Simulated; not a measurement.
Single-point calculation of ZnGeAs2

System: ZnGeAs2 (P3m1, 4 atoms in the cell).
Method: DFT, PBE, plane waves, PAW, no spin polarisation.

The structure was built on a prototype by a generator; it need not be a known phase. The geometry comes from this level: r2SCAN. It belongs to a series of runs on one base structure; here: basis.ecutwfc = 300. Figures and captions count atoms from 1; the log counts them from 0 in places.

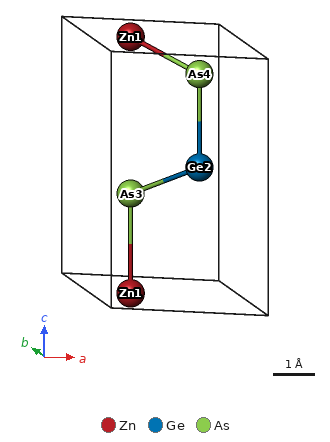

*The structure as given in the input (ball-and-stick view of the cell of the calculation, seen slightly off an axis; atoms are numbered from 1 in the order of the input). An atom can appear more than once, as a periodic image.*

Near neighbours in the periodic cell (some may lie outside the picture): Zn has 4 As at 2.39 to 2.56 Å; Ge has 4 As at 2.39 to 2.53 Å; As has 3 Ge at 2.53 Å and 1 Zn at 2.56 Å; As has 1 Ge at 2.39 Å and 3 Zn at 2.39 Å.

## The input
```yaml
crystal:
  lattice:
    - [4.0061657785, 0.0, 0.0]
    - [-2.0030828892, 3.4694413359, 0.0]
    - [0.0, 0.0, 6.5708322674]
  atoms:
    - { symbol: Zn, position: [0.3333333333, 0.6666666667, -0.0236833992] }
    - { symbol: Ge, position: [0.6666666667, 0.3333333333, 0.5223105324] }
    - { symbol: As, position: [0.3333333333, 0.6666666667, 0.3652289779] }
    - { symbol: As, position: [0.6666666667, 0.3333333333, 0.8861438889] }
kpoints:
  mp_grid: { grid: [6, 6, 4] }
hamiltonian:
  xc: pbe
scf:
  occupations: { method: fermi_dirac, width: 0.02 }
  n_extra_bands: 5
output:
  forces: true
  stress: true
  eigenvalues: true
basis:
  ecutwfc: 300
```

Hardware: 4 threads of Arm Neoverse N1, 112 GiB of memory available, shared host.

Launched with:
```bash
dft run input.yaml --threads 4 --pin off --max-ram 3686MiB --backend cpu --events-out ev --progress --plain --runs-dir out
```

## Log
```
Warning: basis.ecutwfc = 300 eV is below the records' recommended 420 eV, and the density's cutoff is lower with it unless basis.ecutrho_ratio is high enough to keep the records' density cutoff: compare with a run at a higher cutoff
scf.n_extra_bands = 5 over 28 filled bands (N_el = 56.0): the run solves 33 bands
Engine: dft, aarch64-unknown-linux-gnu
Pseudopotentials: kind: paw
Pseudopotential: Zn, paw, valence charge 12, recommended cutoff 420 eV (normal), Zn.paw
Pseudopotential: Ge, paw, valence charge 14, recommended cutoff 420 eV (normal), Ge.paw
Pseudopotential: As, paw, valence charge 15, recommended cutoff 420 eV (normal), As.paw
Functional definition: PBE
  parameter kappa = 0.804
  parameter beta = 0.06672455060314922
  exchange = pbe_x(kappa = kappa, mu = beta*pi^2/3)
  correlation = pbe_c(beta = beta)
Crystal: 4 atoms, lattice volume = 91.329 Å³
Basis set: ecut = 300 eV, 1099 PW (Γ), exchange–correlation on 48×48×80 points (8 copies of the dense FFT grid, shifted against one another)
Bands: 33, of which v1, the nominal top of the filled ones, is band 28 counted from 1 (27 counted from 0)
Symmetry: 6 space group operations
Space group: P3m1 (ITA 156), of the structure as read, at distance tolerance 4.5e-5 Å
k-points: 24 of 144 (time reversal used)
Non-local potential: Zn, projectors of the file, l = 0: 2, l = 1: 2, l = 2: 3, l = 3: 1
Non-local potential: Ge, projectors of the file, l = 0: 2, l = 1: 2, l = 2: 3, l = 3: 1
Non-local potential: As, projectors of the file, l = 0: 2, l = 1: 2, l = 2: 3, l = 3: 1
PAW form: soft (Blöchl's): semilocal exchange-correlation on the pseudo side does not see the compensation charge
PAW one-centre angular grid: Zn, 590 points (default); XC on 64 Gauss nodes
PAW one-centre angular grid: Ge, 590 points (default); XC on 64 Gauss nodes
PAW one-centre angular grid: As, 590 points (default); XC on 64 Gauss nodes
Initial density: superposition of atomic densities (neutral atoms: chi_scale 0, normalization atom), corrected by the library's trained network
Initial wavefunctions: pseudopotential atomic-orbital guess
Functional: x = pbe(κ = 0.804, μ = 0.2195149727645171), c = pbe(β = 0.06672455060314922)
SCF iter   1: F=—  HF=-17326.262795 eV  |F-HF|=—  |Δ(HF+E_count)|=         —  Δρ=2.51e-3  dr2=1.99e-2  ethr=1.77e-3  ⟨swp⟩=6.1  Hψ=3143  notcnv=0
preconditioner: auto → LDOS  [metal: Δε(μ)=0.056 eV  Ē_g=9.321 eV  σ=0.020 eV  W_gap=0.50  n_scr=22 (ndim 8)  ℏωp=19.8 eV  f_vac=0.079  D(μ)=1.39/eV (n_scr^D=2)  β→1.0]
SCF iter   2: F=—  HF=-17326.267589 eV  |F-HF|=—  |Δ(HF+E_count)|=   4.79e-3  Δρ=8.52e-3  dr2=3.65e-2  ethr=3.55e-5  ⟨swp⟩=2.9  Hψ=1797  notcnv=0  defer=13
SCF iter   3: F=—  HF=-17326.247243 eV  |F-HF|=—  |Δ(HF+E_count)|=   2.03e-2  Δρ=3.16e-3  dr2=4.95e-3  ethr=3.55e-5  ⟨swp⟩=2.1  Hψ=1561  notcnv=0  defer=13
SCF iter   4: F=—  HF=-17326.244981 eV  |F-HF|=—  |Δ(HF+E_count)|=   2.26e-3  Δρ=4.37e-4  dr2=2.34e-4  ethr=8.83e-6  ⟨swp⟩=2.0  Hψ=1342  notcnv=0  defer=13
SCF iter   5: F=—  HF=-17326.244844 eV  |F-HF|=—  |Δ(HF+E_count)|=   1.36e-4  Δρ=1.26e-4  dr2=1.87e-5  ethr=4.19e-7  ⟨swp⟩=2.0  Hψ=1449  notcnv=0  defer=13
SCF iter   6: F=—  HF=-17326.244839 eV  |F-HF|=—  |Δ(HF+E_count)|=   5.07e-6  Δρ=4.23e-5  dr2=2.02e-6  ethr=3.35e-8  ⟨swp⟩=2.1  Hψ=1124  notcnv=0  defer=13
SCF iter   7: F=—  HF=-17326.244839 eV  |F-HF|=—  |Δ(HF+E_count)|=   1.76e-7  Δρ=1.30e-5  dr2=2.31e-7  ethr=3.60e-9  ⟨swp⟩=2.0  Hψ=1451  notcnv=0  defer=13
SCF iter   8: F=-17326.244839 eV  HF=-17326.244839 eV  |F-HF|=1.65e-8  |Δ(HF+E_count)|=   2.25e-8  Δρ=4.61e-6  dr2=2.72e-8  ethr=1.79e-10  ⟨swp⟩=6.5  Hψ=2883  notcnv=0
SCF 1 converged in 8 iterations: F = -17326.244839 eV  dr2 = 2.72e-8
  greatest PAW one-centre occupation: 0.999 electrons in one spin orbital (limit 2), on the As atom at site 2 (counted from 0), in its partial waves of l = 2
SCF converged after 8 iterations
Free energy (F): -17326.244839 eV
Harris-Foulkes:  -17326.244839 eV  (|F-HF|=1.65e-8)
Internal energy: -17326.242570 eV  (E = F + TS)
E sigma→0 (E₀):  -17326.243704 eV
Entropy (-TS):   -0.002269 eV (-0.567 meV/atom)
Fermi energy:    8.304497 eV
--- Per-component energies (eV) ---
  E_band       = -665.005567
  E_kinetic    = 447.909984
  E_local      = -8125.002913  (includes V_loc(G=0)·N_el)
  E_nonlocal   = -300.927676
  E_hartree    = 3924.551677
  E_xc         = -371.190130
  E_vxc        = -275.000021  (∫ρ·V_xc dr)
  E_paw        = -7524.629678  (= ΣΔE_a)
  E_vpaw       = -261.078886  (= ΣTr[D̂ρ^β])
  E_aug_tail   = -0.006805  (compensation charges beyond the density's cutoff)
  E_ewald      = -5376.947029
  E_smearing   = -0.002269  (= −TS)
  E_closure    = 0.000000  (closes the sum)
  Σ components = -17326.244839   (vs F -17326.244839, Δ=0.00e0)
--- Forces (eV/Å), atoms counted from 1 ---
  atom   1  Zn    -0.00000000    -0.00000000     0.03306983
  atom   2  Ge    -0.00000000     0.00000000    -0.11166459
  atom   3  As    -0.00000000     0.00000000    -0.08743548
  atom   4  As     0.00000000     0.00000000     0.16611416
  max |Σ_I F_I| component: 8.39e-5 eV/Å
--- Stress (GPa, compression-positive) ---
        2.412127       0.000000       0.000000
        0.000000       2.412127       0.000000
        0.000000       0.000000       2.703389
  P = ⅓ Tr σ = 2.5092 GPa (25.092 kbar)
--- Band table (eV; the first three rows and the last of 24) ---
  k-point 0: bands = ["-27.9066", "-27.9066", "-27.8456", "-27.8456", "-27.8296", "-26.9842", "-26.9404", "-26.9404", "-26.8518", "-26.8518", "-17.1437", "-17.1437", "-17.1139", "-17.1011", "-17.1011", "-5.0972", "-3.0361", "0.8571", "1.0036", "1.0036", "1.2457", "1.2895", "1.2895", "6.3772", "6.3772", "7.0176", "7.8759", "8.6575", "8.6575", "10.1036", "10.6929", "10.6929", "11.9589"]
  k-point 1: bands = ["-27.9060", "-27.9060", "-27.8453", "-27.8453", "-27.8290", "-26.9838", "-26.9402", "-26.9402", "-26.8512", "-26.8512", "-17.1420", "-17.1420", "-17.1128", "-17.1003", "-17.1003", "-5.0056", "-3.2878", "0.7700", "1.0045", "1.0045", "1.2890", "1.2890", "1.9563", "5.7741", "6.4441", "6.4441", "8.0676", "8.4678", "8.4678", "10.8426", "10.8426", "10.9118", "11.9000"]
  k-point 2: bands = ["-27.9048", "-27.9048", "-27.8431", "-27.8431", "-27.8284", "-26.9831", "-26.9381", "-26.9381", "-26.8501", "-26.8501", "-17.1388", "-17.1388", "-17.1114", "-17.0952", "-17.0952", "-4.8902", "-3.5423", "0.7459", "1.0067", "1.0067", "1.2923", "1.2923", "2.9857", "4.4438", "6.5224", "6.5224", "8.1656", "8.2862", "8.2862", "10.8262", "10.9867", "10.9867", "13.3249"]
  k-point 23: bands = ["-27.9032", "-27.9030", "-27.8437", "-27.8435", "-27.8264", "-26.9810", "-26.9386", "-26.9384", "-26.8486", "-26.8483", "-17.1387", "-17.1319", "-17.1037", "-17.0985", "-17.0981", "-2.8645", "-2.8555", "-0.5116", "1.1341", "1.1735", "1.2715", "1.2742", "1.6662", "2.8390", "3.5593", "5.0561", "5.7367", "6.8731", "9.3933", "10.4791", "11.7768", "13.3276", "13.7382"]
```

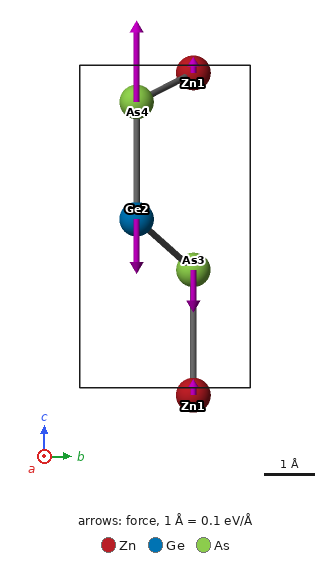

*Forces on the atoms as pink arrows (ball-and-stick view of the cell of the calculation, along the a axis; atoms are numbered from 1 in the order of the input).*

The largest act on As4 (0.17 eV/Å); Ge2 (0.11 eV/Å); As3 (0.09 eV/Å). The geometry is not a stationary point of this energy.

## Summary

```tsv
quantity	value
outcome	converged
space group (tolerance 0.01 Å)	P3m1 (156)
electrons treated	56
free energy	−17326.2448 eV
Fermi energy	8.304 eV
band gap	none (metallic)
pressure	2.51 GPa
largest force (length of the vector)	0.166 eV/Å
wall time	2.5 s (CPU time 8.3 s)
peak memory	0.35 GiB
```

## Notes

Settings chosen away from the usual ones: basis.ecutwfc = 300. The program warns: the cutoff is below the recommended one.
